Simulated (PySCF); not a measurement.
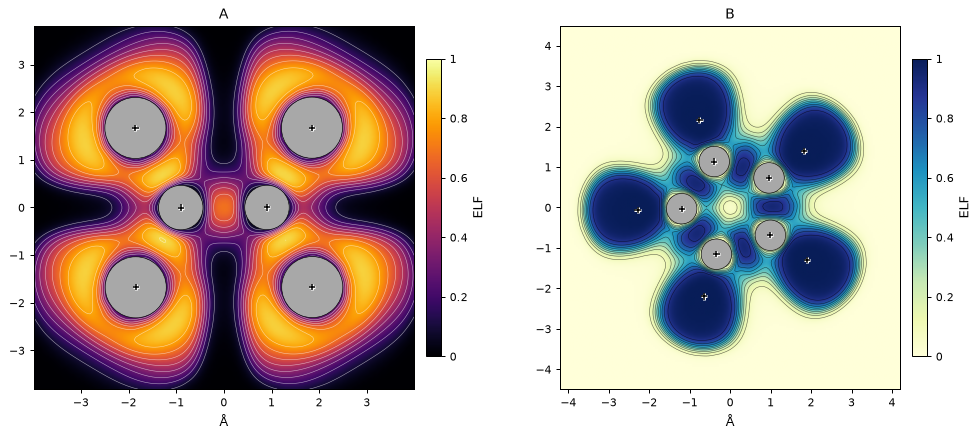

The ELF of 2 systems, each on a plane through atoms (crosses mark nuclei in the plane; grey discs cover the cores).

Method: B3LYP/def2-SVPD, SCF density, gas phase, scalar-relativistic core potentials on the heavy atoms (PySCF).

System 1: B₂Br₄H₂, the plane of atoms Br2, B1 and B5. Geometry: PBE0-D3(BJ)/def2-SVP.

```xyz
8

B    -0.3457   -0.7499   -0.3829
Br   -2.1743   -1.2033   -0.0028
Br    0.7234   -1.8496   -1.5434
H     0.3160   -0.5514    0.7708
B     0.3799    0.7295    0.3632
Br   -0.6886    1.8263    1.5258
Br    2.2073    1.1844   -0.0214
H    -0.2798    0.5283   -0.7930
```

System 2: C₅H₁₁N₃Zr (ZrCp(NH2)3), the plane of atoms C2, C3 and H8. Geometry: PBE0-D3(BJ)/def2-SVP; core potentials replace the inner electrons of Zr.

```yaml
atoms:
  - { symbol: Zr, position_ang: [-0.0017, 0.0080, -0.6679] }
  - { symbol: C, position_ang: [-1.2226, -0.0013, 1.5800] }
  - { symbol: C, position_ang: [-0.3891, 1.1471, 1.5828] }
  - { symbol: C, position_ang: [0.9554, 0.7106, 1.5974] }
  - { symbol: C, position_ang: [0.9554, -0.7060, 1.5859] }
  - { symbol: C, position_ang: [-0.3920, -1.1443, 1.5866] }
  - { symbol: H, position_ang: [-2.3124, 0.0007, 1.5673] }
  - { symbol: H, position_ang: [-0.7310, 2.1815, 1.5847] }
  - { symbol: H, position_ang: [1.8386, 1.3479, 1.5977] }
  - { symbol: H, position_ang: [1.8357, -1.3489, 1.5857] }
  - { symbol: H, position_ang: [-0.7260, -2.1807, 1.5826] }
  - { symbol: N, position_ang: [1.8658, 0.0668, -1.5077] }
  - { symbol: H, position_ang: [2.0844, 0.6782, -2.2915] }
  - { symbol: H, position_ang: [2.7306, -0.3673, -1.1955] }
  - { symbol: N, position_ang: [-0.9769, 1.5879, -1.5324] }
  - { symbol: H, position_ang: [-1.0785, 2.5506, -1.2230] }
  - { symbol: H, position_ang: [-1.5867, 1.4496, -2.3360] }
  - { symbol: N, position_ang: [-0.8772, -1.6424, -1.5089] }
  - { symbol: H, position_ang: [-0.4589, -2.1107, -2.3103] }
  - { symbol: H, position_ang: [-1.6505, -2.2134, -1.1784] }
```

> Match each panel to its system.

Panel A is system 1, B₂Br₄H₂: the plane holds B and Br. B–B (1.81 Å): the ELF peaks at about 0.70 between the atoms. Panel B is system 2, C₅H₁₁N₃Zr: the plane holds C and H. C–C (1.41 Å): the ELF peaks at about 0.95 between the atoms; localised, covalent bonding.

Cost: of two timed runs behind this (TDDFT B3LYP/def2-SVPD; inputs of 8 to 20 atoms), the shorter took 2 min of wall time and the longer 3 min, on one thread of Arm Neoverse V1. The hosts were shared with other jobs, which can slow a run.
